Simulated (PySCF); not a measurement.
## GeHF: geometry relaxation

- system: GeHF, multiplicity 3, SMILES [F][GeH]
- method: PBE0-D3(BJ)/def2-SVP geometry optimisation, gas phase (PySCF 2.14.0)

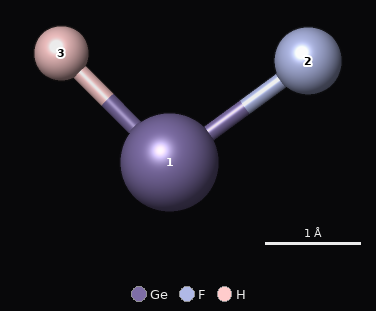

Figure 1. The starting structure (ball-and-stick view, seen on its broad side; atoms are numbered from 1 in the order of the input). Sticks mark near contacts. Bond lengths as drawn: F–Ge 1.81 Å and Ge–H 1.62 Å.

The input:
```
{"job": {"xc": "PBE0", "basis": "def2-SVP", "d3": "d3bj", "grid": 2, "kind": "geom", "shake": 0.01}, "charge": 0, "multiplicity": 3}
Ge    -0.516019     0.251620    -0.475991
F      1.120830    -0.496434    -0.676345
H     -0.610280     0.212412     1.145709
```

The first line tells a small driver script what to run in PySCF; the rest is the geometry in Å.

Hardware: 1 CPU thread, shared host.

Run as:
```bash
OMP_NUM_THREADS=1 python <driver script> task.json out
```

Log:
```
step   0  E = -2176.67205378  max force = 0.029319
step   1  E = -2176.67722777  max force = 0.005701
step   2  E = -2176.67734033  max force = 0.000819
step   3  E = -2176.67734535  max force = 0.000214
optimisation converged
```

Trajectory as extended XYZ (Å, eV, eV/Å), 4 frames, from step=0 to step=3:
```
3
Properties=species:S:1:pos:R:3:forces:R:3 step=0 energy=-59230.26349
Ge   -0.5160    0.2516   -0.4760    1.5076  -0.7395   0.8154
F     1.1208   -0.4964   -0.6764   -1.1874   0.5597  -0.2113
H    -0.6103    0.2124    1.1457   -0.3202   0.1798  -0.6041
3
Properties=species:S:1:pos:R:3:forces:R:3 step=1 energy=-59230.40429
Ge   -0.4373    0.2109   -0.3917   -0.0970   0.0291   0.2931
F     1.1136   -0.4878   -0.7855    0.1081  -0.0447  -0.0717
H    -0.6818    0.2445    1.1706   -0.0112   0.0156  -0.2214
3
Properties=species:S:1:pos:R:3:forces:R:3 step=2 energy=-59230.40735
Ge   -0.4351    0.2092   -0.3790    0.0421  -0.0198  -0.0011
F     1.1174   -0.4885   -0.7912   -0.0225   0.0118  -0.0099
H    -0.6878    0.2470    1.1636   -0.0196   0.0081   0.0110
3
Properties=species:S:1:pos:R:3:forces:R:3 step=3 energy=-59230.40749
Ge   -0.4325    0.2077   -0.3773    0.0110  -0.0052  -0.0029
F     1.1187   -0.4885   -0.7941   -0.0048   0.0028  -0.0022
H    -0.6917    0.2484    1.1648   -0.0063   0.0023   0.0051
```

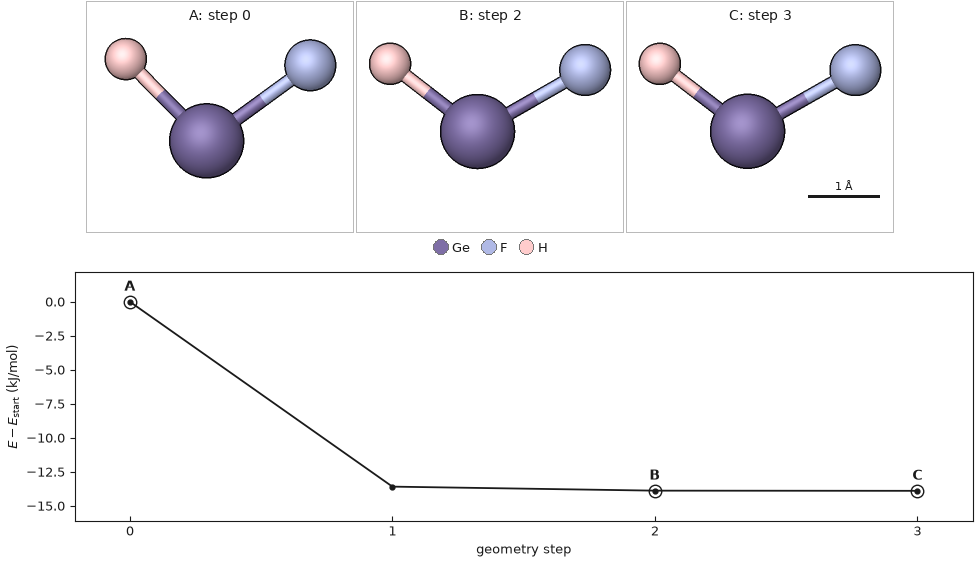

Figure 2. Frames of the relaxation (ball-and-stick view, seen on its broad side) above the curves, on which the letters mark them (steps are counted from 0).

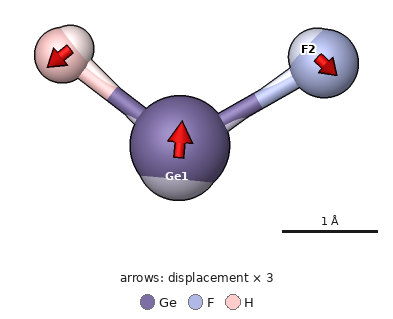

Figure 3. Start (faint) and end (solid) with the displacements as red arrows, magnified 3 times (ball-and-stick view, seen on its broad side). The two geometries are laid on each other by the best rigid fit. The energy falls by 13.9 kJ/mol in 3 geometry steps. Largest force component: 1.5 eV/Å at the start, 0.011 eV/Å at the end. Ge1 moves most after the best rigid fit: 0.14 Å. By element the largest moves are Ge 0.14 Å, H 0.11 Å, F 0.10 Å. Distances before and after: Ge1–H3 1.625 → 1.564 Å, Ge1–F2 1.811 → 1.751 Å. Among the angles that change: F2–Ge1–H3 98.8° → 113.1°. (Atoms are counted from 1 in the order of the input.)

Results in brief:

```json
{"quantity": "outcome", "value": "converged"}
{"quantity": "total energy", "value": "−2176.677345 hartree"}
{"quantity": "⟨S²⟩", "value": "2.003"}
{"quantity": "dipole moment", "value": "2.01 D"}
{"quantity": "point group", "value": "Cs"}
{"quantity": "wall time", "value": "6.4 s"}
{"quantity": "peak memory", "value": "0.29 GiB"}
```

Hardware: one thread of Arm Neoverse V1. The machine was shared with other jobs.
